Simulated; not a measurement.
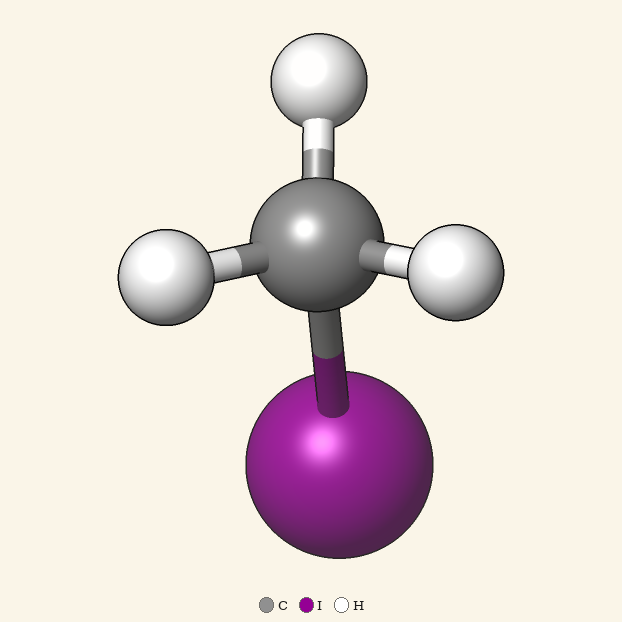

The picture shows a molecular structure as a ball-and-stick model. Every bond is drawn as one stick, whatever its order.

The computed structure is the end point of a PBE0-D4/def2-TZVP optimisation. No frequency run is at hand to confirm it as a minimum.

Question: Give the formula.

Answer: CH3I, 5 atoms: 1 carbon, 3 hydrogen and 1 iodine.

Question: Count the bonded pairs by element.

Answer: 3 C–H, 1 C–I. Sticks follow a distance rule.

Question: How many sets of symmetry-equivalent atoms are there?

Answer: 3: 1 C, 1 I, 3 H.

Time and hardware: the PBE0-D4/def2-TZVP relaxation behind this (5 atoms in its input) took 4.4 s on 4 threads of Arm Neoverse V1. The host was shared, so the time is rough. The program was a development build.
